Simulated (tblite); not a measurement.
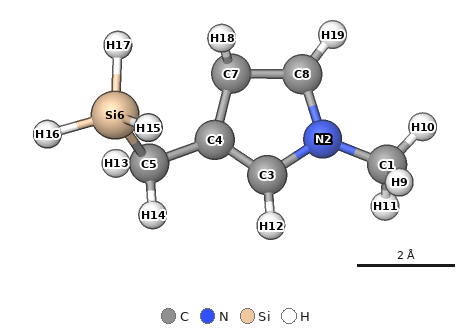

**Figure 1.** The structure as given in the input (ball-and-stick view, seen at a tilt; atoms are numbered from 1 in the order of the input). Bond lengths as drawn: C–C 1.31 to 1.49 Å, C–H 1.09 to 1.12 Å, C–N 1.43 to 1.45 Å, C–Si 1.87 Å and H–Si 1.47 to 1.48 Å.

## Geometry relaxation of C$_{6}$H$_{11}$NSi (charge +1) (part 1 of 3)

The run: geometry relaxation of C$_{6}$H$_{11}$NSi, charge +1, multiplicity 2, SMILES CN1C=C(C[SiH3])[CH][CH+]1. Method and program: GFN2-xTB geometry optimisation, gas phase (tblite 0.8.0).

It belongs to a series of runs on one base structure; here: electron removed.

What the program printed
```
step      E/eV     max force
  0    -614.55576    4.262
  1    -615.27259    1.969
  2    -615.55303    1.609
  3    -615.83747    1.603
  4    -615.97171    1.354
  5    -616.19292    1.293
  6    -616.33422    1.119
  7    -616.46237    0.687
  8    -616.49222    0.489
  9    -616.52776    0.488
 10    -616.55733    0.455
 11    -616.58284    0.393
 12    -616.60352    0.342
 13    -616.62537    0.398
 14    -616.64710    0.386
 15    -616.66055    0.277
 16    -616.66980    0.220
 17    -616.68020    0.269
 18    -616.69039    0.320
 19    -616.69934    0.271
 20    -616.70652    0.225
 21    -616.71165    0.167
 22    -616.71519    0.122
 23    -616.71763    0.107
 24    -616.71962    0.093
 25    -616.72198    0.104
 26    -616.72444    0.121
 27    -616.72625    0.093
 28    -616.72742    0.087
 29    -616.72857    0.098
 30    -616.73027    0.113
 31    -616.73254    0.119
 32    -616.73483    0.103
 33    -616.73688    0.105
 34    -616.73902    0.136
 35    -616.74159    0.159
 36    -616.74452    0.143
 37    -616.74738    0.144
 38    -616.74994    0.117
 39    -616.75233    0.116
 40    -616.75466    0.119
 41    -616.75691    0.106
 42    -616.75890    0.103
 43    -616.76061    0.108
 44    -616.76217    0.126
 45    -616.76369    0.098
 46    -616.76526    0.099
 47    -616.76712    0.107
 48    -616.76940    0.135
 49    -616.77197    0.176
 50    -616.77448    0.151
 51    -616.77687    0.118
 52    -616.77924    0.121
 53    -616.78195    0.145
 54    -616.78484    0.188
 55    -616.78712    0.128
 56    -616.78896    0.113
 57    -616.79056    0.104
 58    -616.79169    0.074
 59    -616.79240    0.058
 60    -616.79285    0.045
 61    -616.79327    0.044
 62    -616.79374    0.048
 63    -616.79420    0.052
 64    -616.79458    0.047
 65    -616.79491    0.043
 66    -616.79527    0.057
 67    -616.79569    0.058
 68    -616.79614    0.056
 69    -616.79656    0.053
 70    -616.79686    0.034
 71    -616.79703    0.026
 72    -616.79711    0.019
 73    -616.79718    0.020
 74    -616.79729    0.025
 75    -616.79745    0.041
 76    -616.79766    0.047
 77    -616.79789    0.044
 78    -616.79812    0.034
 79    -616.79838    0.040
 80    -616.79867    0.051
 81    -616.79895    0.048
 82    -616.79920    0.049
 83    -616.79940    0.037
 84    -616.79958    0.026
 85    -616.79972    0.027
 86    -616.79986    0.034
 87    -616.80001    0.035
 88    -616.80018    0.030
 89    -616.80037    0.029
 90    -616.80055    0.033
 91    -616.80072    0.035
 92    -616.80093    0.037
 93    -616.80121    0.041
 94    -616.80151    0.039
 95    -616.80179    0.036
 96    -616.80205    0.034
 97    -616.80233    0.038
 98    -616.80263    0.050
 99    -616.80292    0.040
100    -616.80316    0.032
101    -616.80337    0.031
102    -616.80357    0.026
103    -616.80376    0.031
104    -616.80390    0.021
105    -616.80401    0.021
106    -616.80410    0.022
107    -616.80420    0.021
108    -616.80428    0.020
109    -616.80439    0.020
110    -616.80453    0.025
111    -616.80471    0.032
112    -616.80489    0.029
113    -616.80507    0.025
114    -616.80526    0.031
115    -616.80552    0.041
116    -616.80586    0.046
117    -616.80629    0.047
118    -616.80681    0.063
119    -616.80420    0.245
120    -616.80764    0.077
121    -616.80811    0.057
122    -616.80707    0.272
123    -616.80970    0.046
124    -616.81018    0.044
125    -616.81073    0.152
126    -616.81144    0.062
127    -616.81198    0.051
128    -616.81389    0.060
129    -616.81431    0.048
130    -616.81485    0.053
131    -616.81527    0.050
132    -616.81568    0.068
133    -616.81598    0.047
134    -616.81632    0.048
135    -616.81668    0.049
136    -616.81710    0.049
137    -616.81750    0.041
138    -616.81771    0.047
139    -616.81781    0.034
140    -616.81793    0.019
141    -616.81801    0.032
142    -616.81810    0.034
143    -616.81819    0.030
144    -616.81829    0.025
145    -616.81840    0.026
146    -616.81853    0.027
147    -616.81865    0.021
148    -616.81874    0.026
149    -616.81881    0.027
150    -616.81891    0.024
151    -616.81903    0.021
152    -616.81912    0.021
153    -616.81921    0.023
154    -616.81932    0.023
155    -616.81947    0.023
156    -616.81967    0.027
157    -616.81987    0.039
158    -616.81985    0.066
159    -616.82018    0.041
160    -616.82030    0.029
161    -616.82050    0.023
162    -616.82055    0.019
163    -616.82070    0.020
164    -616.82084    0.025
165    -616.82099    0.024
166    -616.82110    0.021
167    -616.82122    0.043
168    -616.82133    0.024
169    -616.82145    0.021
170    -616.82152    0.023
171    -616.82164    0.022
172    -616.82175    0.029
173    -616.82186    0.022
174    -616.82192    0.059
175    -616.82201    0.031
176    -616.82207    0.016
177    -616.82214    0.017
178    -616.82222    0.016
179    -616.82231    0.023
180    -616.82241    0.029
181    -616.82253    0.026
182    -616.82262    0.025
183    -616.82271    0.027
184    -616.82281    0.022
185    -616.82291    0.028
186    -616.82300    0.025
187    -616.82309    0.017
188    -616.82314    0.014
189    -616.82318    0.015
190    -616.82321    0.013
191    -616.82324    0.009
```

Trajectory as extended XYZ (Å, eV, eV/Å), 25 of the 192 frames kept, from step=0 to step=191
```
19
Properties=species:S:1:pos:R:3:forces:R:3 step=0 energy=-614.55576
C    -3.0600    0.2889   -0.7431    0.1390  -0.1840  -0.0060
N    -1.7730   -0.1239   -0.2572    1.8730  -1.7180   2.2820
C    -0.5484    0.0666   -0.9653   -4.0630   1.0630  -0.7120
C     0.4707   -0.4019   -0.2907    2.9070  -1.6930   1.4570
C     1.8811   -0.3562   -0.7615   -1.4960  -0.7760  -1.5040
Si    2.9363    0.6221    0.4316    1.5650   1.1990   1.5540
C    -0.0073   -0.9828    0.9972   -3.2010   2.8010  -0.2730
C    -1.4796   -0.7807    0.9982    2.2690   1.0230  -3.2630
H    -3.0107    1.3873   -0.9304   -0.2820  -0.7340  -0.0080
H    -3.8666    0.0518    0.0015    0.7760   0.1780  -0.8140
H    -3.2064   -0.2649   -1.7104   -0.2850   0.6150   0.7470
H    -0.5198    0.5490   -1.9438   -0.3390  -0.2750   0.5000
H     2.3030   -1.3631   -0.9171   -0.1390   0.3510   0.3460
H     1.9223    0.1653   -1.7509   -0.0620  -0.3760   0.7150
H     2.6355    2.0693    0.4027   -0.2390  -0.3460  -0.0700
H     4.3395    0.4760    0.0255   -0.1600  -0.1520  -0.1580
H     2.7742    0.0986    1.8098   -0.1320   0.0250  -0.3540
H     0.3894   -0.4177    1.8383    0.5440  -1.3270   0.3320
H    -2.1898   -1.0745    1.7733    0.3260   0.3240  -0.7710
19
Properties=species:S:1:pos:R:3:forces:R:3 step=8 energy=-616.49222
C    -3.0487    0.2494   -0.7596    0.1970  -0.0940   0.0940
N    -1.7392   -0.1776   -0.3258    0.1770   0.2930   0.0110
C    -0.6320    0.0706   -1.0168   -0.0790   0.0660   0.2760
C     0.4941   -0.3135   -0.2304   -0.0130   0.1220  -0.0420
C     1.8387   -0.3479   -0.7462   -0.0180   0.1520   0.0630
Si    3.0356    0.6760    0.5046    0.0940   0.0660   0.0450
C    -0.0261   -0.6807    1.0518   -0.2650  -0.0460  -0.3480
C    -1.3848   -0.6463    0.9330   -0.1500   0.0330   0.0360
H    -3.0184    1.3346   -0.9217   -0.1480  -0.1920   0.0080
H    -3.8055    0.0191   -0.0071    0.1520  -0.0430  -0.1260
H    -3.2966   -0.2390   -1.7065   -0.0890   0.0490   0.1300
H    -0.6699    0.5305   -1.9915    0.1340  -0.2480   0.0790
H     2.3050   -1.3329   -0.7960   -0.0850   0.1220   0.2770
H     1.8655    0.1122   -1.7303    0.1090  -0.0840  -0.0770
H     2.5633    2.0654    0.3829    0.0550  -0.2110   0.0250
H     4.3806    0.4301   -0.0338   -0.2210   0.0240   0.0720
H     2.7500    0.0730    1.8189    0.1450   0.1340  -0.2290
H     0.5252   -0.8448    1.9617   -0.0860  -0.3540  -0.3260
H    -2.1469   -0.9690    1.6206    0.0910   0.2090   0.0340
19
Properties=species:S:1:pos:R:3:forces:R:3 step=16 energy=-616.66980
C    -3.0589    0.2484   -0.7516   -0.0080  -0.0040   0.0310
N    -1.7357   -0.0791   -0.3130    0.0090   0.1190  -0.0080
C    -0.6302    0.1575   -1.0022   -0.0010  -0.1940  -0.0970
C     0.4847   -0.2748   -0.2446    0.0000  -0.0560  -0.0780
C     1.8303   -0.3080   -0.7285    0.0910  -0.0630   0.1280
Si    3.0558    0.7066    0.4968    0.0720   0.1100   0.0980
C    -0.0490   -0.7306    0.9977   -0.0010  -0.0570  -0.0560
C    -1.3988   -0.5997    0.9256    0.0270   0.0380  -0.0590
H    -3.1114    1.3253   -0.9328   -0.1790  -0.0580   0.0210
H    -3.7716   -0.0433    0.0160   -0.0730   0.0740  -0.0300
H    -3.3081   -0.2677   -1.6828    0.0550   0.0090   0.0640
H    -0.6284    0.4547   -2.0331   -0.0800   0.2020   0.0350
H     2.2777   -1.2883   -0.6158    0.0840  -0.1480  -0.0430
H     1.9239    0.0649   -1.7453    0.0240  -0.0700   0.0770
H     2.5528    2.0779    0.3867    0.0790  -0.0610   0.0060
H     4.3840    0.4217   -0.0532   -0.1580   0.0770   0.0240
H     2.8111    0.0964    1.8091    0.0620   0.0980  -0.1160
H     0.5102   -1.1082    1.8267    0.0230  -0.0470   0.0280
H    -2.1483   -0.8446    1.6520   -0.0270   0.0300  -0.0250
19
Properties=species:S:1:pos:R:3:forces:R:3 step=24 energy=-616.71962
C    -3.0730    0.2571   -0.7389   -0.0350   0.0020  -0.0200
N    -1.7322   -0.0207   -0.3101   -0.0280   0.0190  -0.0070
C    -0.6274    0.1556   -1.0215   -0.0360   0.0500   0.0060
C     0.4830   -0.3238   -0.2761   -0.0180   0.0440  -0.0130
C     1.8502   -0.3492   -0.6972   -0.0050  -0.0450  -0.0240
Si    3.0541    0.7356    0.4987    0.0480   0.0450   0.0650
C    -0.0594   -0.7825    0.9609    0.0000  -0.0270  -0.0030
C    -1.3986   -0.5733    0.9150   -0.0240  -0.0420  -0.0320
H    -3.2189    1.3216   -0.9336    0.0920   0.0110  -0.0020
H    -3.7834   -0.0487    0.0260    0.0470  -0.0360   0.0320
H    -3.2927   -0.2873   -1.6590   -0.0110   0.0060  -0.0140
H    -0.6429    0.5243   -2.0296    0.0220   0.0650   0.0230
H     2.3089   -1.3232   -0.5574    0.0310  -0.0720   0.0160
H     1.9810    0.0101   -1.7115    0.0240  -0.0420  -0.0640
H     2.5710    2.1115    0.3862    0.0000  -0.0730  -0.0210
H     4.3693    0.4578   -0.0747   -0.0700   0.0580  -0.0110
H     2.8563    0.1370    1.8183   -0.0060   0.0630  -0.0260
H     0.4975   -1.2134    1.7654    0.0060  -0.0090   0.0550
H    -2.1526   -0.7792    1.6467   -0.0360  -0.0160   0.0390
19
Properties=species:S:1:pos:R:3:forces:R:3 step=32 energy=-616.73483
C    -3.0675    0.2617   -0.7341   -0.0090   0.0190  -0.0330
N    -1.7258   -0.0115   -0.3133   -0.0270  -0.0710   0.0320
C    -0.6177    0.1841   -1.0143   -0.0040   0.0180   0.0670
C     0.4851   -0.3275   -0.2786    0.0280  -0.0460   0.0340
C     1.8542   -0.3852   -0.6917    0.0480  -0.0420  -0.0350
Si    3.0420    0.7442    0.4959    0.0030   0.0300  -0.0220
C    -0.0657   -0.8107    0.9489   -0.0090   0.0140   0.0230
C    -1.4045   -0.5990    0.8978    0.0300   0.0450   0.0830
H    -3.1987    1.3247   -0.9318   -0.0340   0.0900   0.0260
H    -3.7669   -0.0561    0.0360    0.0150   0.0560   0.0160
H    -3.2995   -0.2772   -1.6528    0.0160  -0.0460  -0.0640
H    -0.6283    0.6137   -1.9972    0.0370   0.0030  -0.0200
H     2.3038   -1.3605   -0.5225   -0.0070  -0.0230   0.0780
H     2.0090   -0.0700   -1.7191   -0.0260   0.0380   0.0170
H     2.5431    2.1088    0.3584   -0.0530  -0.0090  -0.0220
H     4.3491    0.5113   -0.1108   -0.0310  -0.0090   0.0180
H     2.8577    0.1906    1.8370    0.0070   0.0190  -0.0720
H     0.4792   -1.2485    1.7610    0.0050  -0.0110  -0.0560
H    -2.1586   -0.7838    1.6389    0.0110  -0.0750  -0.0700
19
Properties=species:S:1:pos:R:3:forces:R:3 step=40 energy=-616.75466
C    -3.0455    0.2933   -0.7340    0.0080   0.0320   0.0390
N    -1.7082    0.0053   -0.3071   -0.0190  -0.0540   0.0710
C    -0.5877    0.2234   -0.9824   -0.0140   0.0170   0.0700
C     0.4959   -0.3380   -0.2599    0.0170  -0.0560   0.0700
C     1.8606   -0.4510   -0.6675    0.0540   0.0350  -0.0010
Si    3.0078    0.7867    0.4486   -0.0020  -0.0050   0.0010
C    -0.0693   -0.8507    0.9466   -0.0450  -0.0460   0.0270
C    -1.4068   -0.6355    0.8835    0.0210  -0.0350   0.0700
H    -3.1744    1.3587   -0.9175    0.0200   0.0820  -0.0760
H    -3.7449   -0.0091    0.0415   -0.0230  -0.0260   0.0080
H    -3.2784   -0.2512   -1.6511   -0.0020   0.0330  -0.0120
H    -0.5617    0.7257   -1.9275   -0.0400  -0.0180  -0.1110
H     2.2822   -1.4220   -0.4134    0.0430   0.0860  -0.0440
H     2.0257   -0.1890   -1.7085    0.0120  -0.0470   0.0390
H     2.4209    2.1115    0.2776   -0.0090   0.0080  -0.0470
H     4.3153    0.5779   -0.1623   -0.0100   0.0150  -0.0010
H     2.8581    0.2806    1.8098    0.0070  -0.0030  -0.0110
H     0.4750   -1.3231    1.7389   -0.0380  -0.0310  -0.0160
H    -2.1744   -0.8841    1.5924    0.0230   0.0120  -0.0770
19
Properties=species:S:1:pos:R:3:forces:R:3 step=48 energy=-616.76940
C    -3.0205    0.3430   -0.7232    0.0260  -0.0230  -0.0050
N    -1.6947    0.0141   -0.2838   -0.0160   0.0020   0.0490
C    -0.5640    0.2447   -0.9367   -0.0230  -0.0810  -0.0170
C     0.5063   -0.3681   -0.2334   -0.0050  -0.0520   0.0790
C     1.8724   -0.4886   -0.6362    0.0220  -0.0130  -0.0290
Si    2.9802    0.8407    0.4129   -0.0400  -0.0710  -0.0540
C    -0.0791   -0.9175    0.9479   -0.1080  -0.0150   0.0200
C    -1.4141   -0.6843    0.8779   -0.0360  -0.0510   0.0240
H    -3.1224    1.4093   -0.9279    0.0550   0.0200   0.0460
H    -3.7407    0.0497    0.0380    0.0160   0.0510   0.0040
H    -3.2509   -0.1965   -1.6431   -0.0280  -0.0210  -0.0460
H    -0.5430    0.7651   -1.8712    0.0510   0.0420  -0.1180
H     2.3176   -1.4347   -0.3391   -0.0160   0.0290   0.0230
H     2.0389   -0.2948   -1.6906   -0.0060   0.0800   0.0170
H     2.3198    2.1173    0.1675    0.0140   0.0450   0.0020
H     4.2836    0.6544   -0.2098    0.0330   0.0300  -0.0060
H     2.8646    0.3598    1.7857    0.0000   0.0430   0.0140
H     0.4414   -1.4306    1.7297    0.0080  -0.0430  -0.0210
H    -2.2050   -0.9740    1.5430    0.0520   0.0280   0.0180
```

Time and hardware: the GFN2-xTB geometry optimisation behind this (19 atoms in its input) took 1.2 s on one thread of Arm Neoverse V2, with a peak memory of 0.18 GiB. The host was shared, so the time is rough.
